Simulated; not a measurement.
Single-point calculation, with input and output: ScF$_{3}$

The run: single-point calculation of ScF$_{3}$ (P-3m1, 4 atoms in the cell). Method and program: DFT PBE, scalar-relativistic, plane waves, PAW, no spin polarisation.

The structure was made by swapping elements on the sites of another compound; it need not be a known phase. It belongs to a series of runs on one base structure; here: the structure that the rattled anti-Li3N type (P6/mmm, No. 191) fell into.

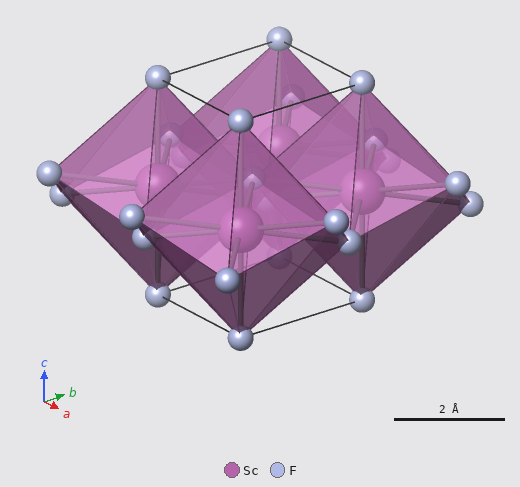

The structure (polyhedral view of the cell of the calculation, seen slightly off an axis; polyhedra are completed across the faces of the cell).

## Input file
```yaml
crystal:
  lattice:
    - [3.7492080017, 0.0, 0.0]
    - [-1.8746040009, 3.2469093736, 0.0]
    - [0.0, 0.0, 4.0653227341]
  atoms:
    - { symbol: Sc, position: [0.0, 0.0, 0.5] }
    - { symbol: F, position: [0.0, 0.0, 0.0] }
    - { symbol: F, position: [0.6666666667, 0.3333333333, 0.6096445842] }
    - { symbol: F, position: [0.3333333333, 0.6666666667, 0.3903554158] }
basis:
  ecutwfc: 420
kpoints:
  mp_grid: { grid: [6, 6, 4] }
hamiltonian:
  xc: pbe
scf:
  occupations: { method: gaussian, width: 0.1 }
  lower_state_search: "off"
output:
  forces: true
  stress: true
  eigenvalues: true
```

Run as:
```bash
dft run input.yaml --threads 1 --pin off --max-ram 2560MiB --backend cpu --events-out ev --progress --plain --runs-dir out
```

## The program's output
```
Engine: dft, aarch64-unknown-linux-gnu
Pseudopotentials: kind: paw
Pseudopotential: Sc, paw, valence charge 11, recommended cutoff 420 eV (normal), Sc.paw
Pseudopotential: F, paw, valence charge 7, recommended cutoff 420 eV (normal), F.paw
Functional definition: PBE
  parameter kappa = 0.804
  parameter beta = 0.06672455060314922
  exchange = pbe_x(kappa = kappa, mu = beta*pi^2/3)
  correlation = pbe_c(beta = beta)
Crystal: 4 atoms, lattice volume = 49.489 Å³
Basis set: ecut = 420 eV, 973 PW (Γ), exchange–correlation on 54×54×60 points (8 copies of the dense FFT grid, shifted against one another)
Bands: 20, of which v1, the nominal top of the filled ones, is band 16 counted from 1 (15 counted from 0)
Symmetry: 12 space group operations
Space group: P-3m1 (ITA 164), of the structure as read, at distance tolerance 3.7e-5 Å
k-points: 24 of 144
Non-local potential: Sc, projectors of the file, l = 0: 3, l = 1: 2, l = 2: 3, l = 3: 1
Non-local potential: F, projectors of the file, l = 0: 2, l = 1: 2, l = 2: 1
PAW form: soft (Blöchl's): semilocal exchange-correlation on the pseudo side does not see the compensation charge
PAW one-centre angular grid: Sc, 590 points (default); XC on 64 Gauss nodes
PAW one-centre angular grid: F, 110 points (default); XC on 64 Gauss nodes
Initial density: superposition of atomic densities (neutral atoms: chi_scale 0, normalization atom), corrected by the library's trained network
Initial wavefunctions: pseudopotential atomic-orbital guess
Functional: x = pbe(κ = 0.804, μ = 0.2195149727645171), c = pbe(β = 0.06672455060314922)
SCF iter   1: F=—  HF=-4567.853394 eV  |F-HF|=—  |Δ(HF+E_count)|=         —  Δρ=1.28e-3  dr2=4.25e-4  ethr=1.77e-3  ⟨swp⟩=4.8  Hψ=1946  notcnv=0
preconditioner: auto → Resta (q_TF=auto, 2.537 Å⁻¹)  ε∞=4.0  [insulator: Δε(μ)=5.588 eV  Ē_g=16.663 eV  σ=0.100 eV  W_gap=1.00  n_scr=20 (ndim 8)  ℏωp=28.9 eV  f_vac=0.154  D(μ)=0.00/eV (n_scr^D=0)  ε∞_Penn≈4.0]
SCF iter   2: F=—  HF=-4567.854110 eV  |F-HF|=—  |Δ(HF+E_count)|=   7.16e-4  Δρ=6.54e-4  dr2=8.73e-5  ethr=1.33e-6  ⟨swp⟩=2.8  Hψ=1145  notcnv=0
SCF iter   3: F=—  HF=-4567.854627 eV  |F-HF|=—  |Δ(HF+E_count)|=   5.18e-4  Δρ=2.90e-4  dr2=2.12e-5  ethr=2.73e-7  ⟨swp⟩=2.0  Hψ=830  notcnv=0
SCF iter   4: F=—  HF=-4567.854668 eV  |F-HF|=—  |Δ(HF+E_count)|=   4.12e-5  Δρ=5.86e-5  dr2=1.16e-6  ethr=6.63e-8  ⟨swp⟩=2.2  Hψ=881  notcnv=0
SCF iter   5: F=—  HF=-4567.854671 eV  |F-HF|=—  |Δ(HF+E_count)|=   2.26e-6  Δρ=2.94e-5  dr2=2.38e-7  ethr=3.63e-9  ⟨swp⟩=2.4  Hψ=800  notcnv=0
SCF iter   6: F=-4567.854671 eV  HF=-4567.854671 eV  |F-HF|=3.51e-9  |Δ(HF+E_count)|=   7.19e-8  Δρ=1.17e-5  dr2=3.86e-8  ethr=3.13e-10  ⟨swp⟩=4.4  Hψ=1660  notcnv=0
SCF 1 converged in 6 iterations: F = -4567.854671 eV  dr2 = 3.86e-8
  greatest PAW one-centre occupation: 0.998 electrons in one spin orbital (limit 2), on the Sc atom at site 0 (counted from 0), in its partial waves of l = 0
```

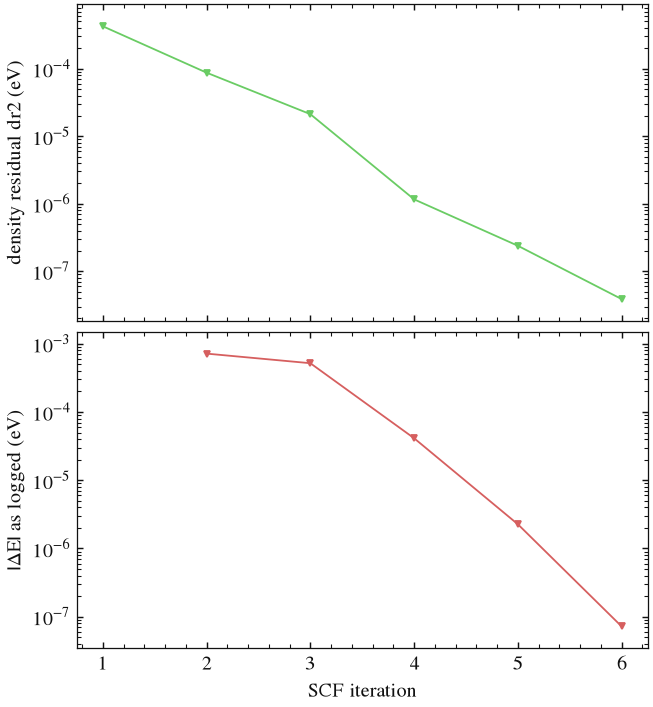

Convergence of the self-consistent field: density residual dr2 and size of the energy change against the SCF iteration. The residual falls at every step.

```
SCF converged after 6 iterations
Free energy (F): -4567.854671 eV
Harris-Foulkes:  -4567.854671 eV  (|F-HF|=3.51e-9)
Internal energy: -4567.854671 eV  (E = F + TS)
E sigma→0 (E₀):  -4567.854671 eV
Fermi energy:    5.915360 eV
--- Per-component energies (eV) ---
  E_band       = -298.986025
  E_kinetic    = 881.416965
  E_local      = -2674.020955  (includes V_loc(G=0)·N_el)
  E_nonlocal   = 296.384671
  E_hartree    = 973.046385
  E_xc         = -345.470882
  E_vxc        = -438.249374  (∫ρ·V_xc dr)
  E_paw        = -1554.808005  (= ΣΔE_a)
  E_vpaw       = -310.618275  (= ΣTr[D̂ρ^β])
  E_aug_tail   = 0.006232  (compensation charges beyond the density's cutoff)
  E_ewald      = -2144.409083
  E_smearing   = -0.000000  (= −TS)
  E_closure    = 0.000000  (closes the sum)
  Σ components = -4567.854671   (vs F -4567.854671, Δ=0.00e0)
--- Forces (eV/Å), atoms counted from 1 ---
  atom   1  Sc     0.00000000     0.00000000     0.00000000
  atom   2  F      0.00000000    -0.00000000     0.00000000
  atom   3  F     -0.00000000     0.00000000     0.00277639
  atom   4  F      0.00000000    -0.00000000    -0.00277639
  max |Σ_I F_I| component: 7.23e-19 eV/Å
--- Stress (GPa, compression-positive) ---
        0.070136       0.000000      -0.000000
        0.000000       0.070136      -0.000000
       -0.000000      -0.000000       0.028120
  P = ⅓ Tr σ = 0.0561 GPa (0.561 kbar)
--- Band table (eV; the first three rows and the last of 24) ---
  k-point 0: bands = ["-43.8917", "-22.5156", "-22.3961", "-22.3961", "-17.7786", "-16.9722", "-16.3159", "-0.3750", "-0.3750", "0.9531", "1.8210", "1.8210", "1.9574", "2.3323", "2.7931", "2.7931", "8.6957", "8.6957", "10.0839", "10.9758"]
  k-point 1: bands = ["-43.8899", "-22.6808", "-22.3946", "-22.3946", "-17.7127", "-16.6968", "-16.3045", "-0.3838", "-0.3838", "0.3174", "1.7043", "1.8454", "1.8454", "2.1841", "2.6181", "2.6181", "9.0568", "9.0568", "10.7333", "10.9894"]
  k-point 2: bands = ["-43.8882", "-22.8316", "-22.3930", "-22.3930", "-17.6726", "-16.4592", "-16.2338", "-0.3945", "-0.3945", "-0.3565", "1.5108", "1.8896", "1.8896", "2.1289", "2.4364", "2.4364", "9.4116", "9.4116", "11.0095", "11.0095"]
  k-point 23: bands = ["-43.8757", "-22.7964", "-22.5975", "-22.5975", "-16.7933", "-16.7933", "-16.3489", "-0.6316", "0.0387", "0.1092", "0.1092", "2.0512", "2.0512", "2.6363", "2.6363", "2.7088", "9.3284", "9.3284", "9.7970", "9.7970"]
```

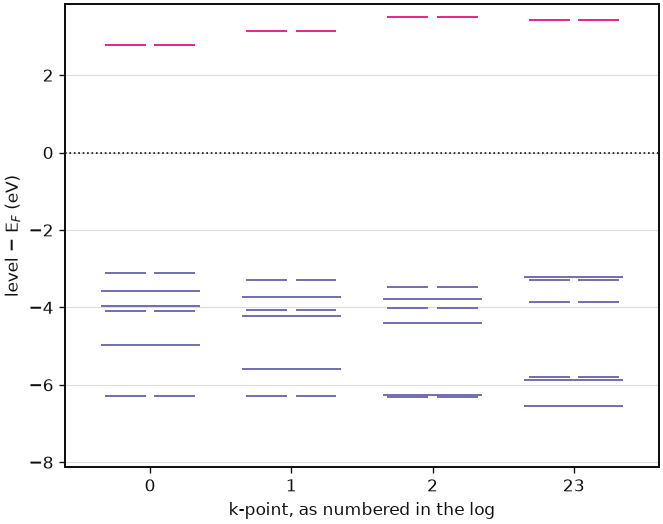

Kohn–Sham levels near the Fermi level (dotted) at the few k-points that the log prints; levels within 0.02 eV of each other stand side by side. Among these points the highest filled and lowest empty levels are 5.90 eV apart; the gap on the full mesh, 5.56 eV, has an edge at a point that isn't printed.

## Key numbers

| quantity | value |
| --- | --- |
| outcome | converged |
| space group (tolerance 0.01 Å) | P-3m1 (164) |
| electrons treated | 32 |
| free energy | −4567.8547 eV |
| Fermi energy | 5.915 eV |
| gap on the k-point mesh | 5.56 eV |
| pressure | 0.06 GPa |
| largest force (length of the vector) | 0.003 eV/Å |
| hardware | 1 thread of Arm Neoverse V1, 24 GiB of memory available, shared host |
| wall time | 1.5 s |
| peak memory | 0.3 GiB |
